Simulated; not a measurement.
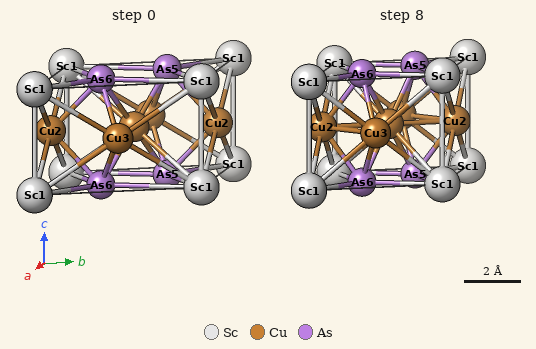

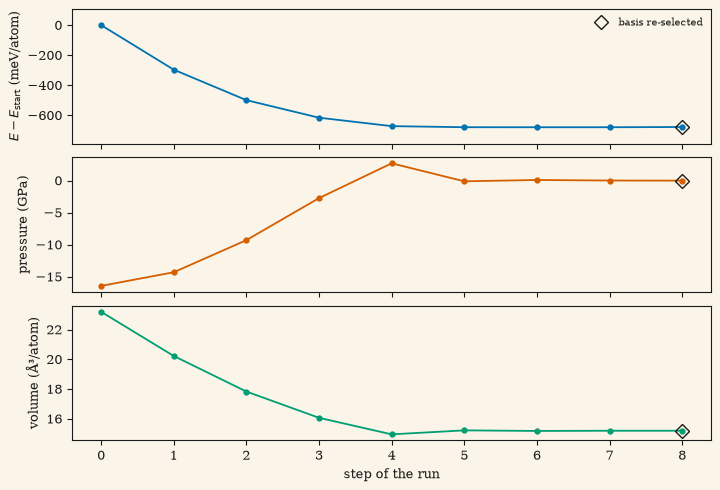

First and last geometry of a relaxation of crystalline ScCu3As2 (built on the ScCo3B2-191 type type), with the history of the run. Style: ball-and-stick. Shown: the cell of the calculation, slightly off an axis.

Computed with an electronic-structure code, DFT, PBEsol, plane waves, PAW. (plane-wave cutoff 420 eV; k-point mesh 6 × 6 × 6; occupations fermi dirac; smearing width 0.03 eV; no spin polarisation; cell and atoms relaxed; force threshold 0.01 eV/Å; at most 120 steps)

Did the run converge, and what did it change?

It converged. The energy falls by 678 meV per atom in 7 accepted moves (8 points after the start). All forces vanish by symmetry, so only the cell relaxes. Pressure: −16.44 GPa at the start and −0.02 GPa at the end. At 1 point the geometry stayed and the basis and grid were re-selected for the new cell (energy shift of 1.5 meV per atom at most each time). No atom moves by more than 0.005 Å relative to the cell. The drawn cell changes as follows: a = b 6.436 → 5.142 Å (−20.1 %), c 3.879 → 3.981 Å (+2.6 %); the volume changes by −34.5 %. Near-neighbour distances that change, for instance: As–As 3.716 → 2.969 Å, As–Sc 3.716 → 2.969 Å, Cu–Cu 3.218 → 2.571 Å, Cu–Sc 3.757 → 3.251 Å. New bonds form: Cu–Cu (3.22 → 2.57 Å). Among the angles between lasting bonds that change: Cu–As–Cu 92.5° → 106.6°, As–Cu–As 92.5° → 106.6°, As–Cu–As 87.5° → 73.4°. The space group stays P6/mmm (No. 191).

Timing: the PBEsol relaxation behind this (6 atoms in its input) needed 46 s of wall time on 2 threads of AMD EPYC 7R13 (Zen 3), with a peak memory of 0.62 GiB. Command: `dft run input.yaml --threads 2 --pin off --max-ram 29491MiB --backend cpu --events-out ev --progress --plain --runs-dir out`. The host was shared with other jobs. The program was a development build.
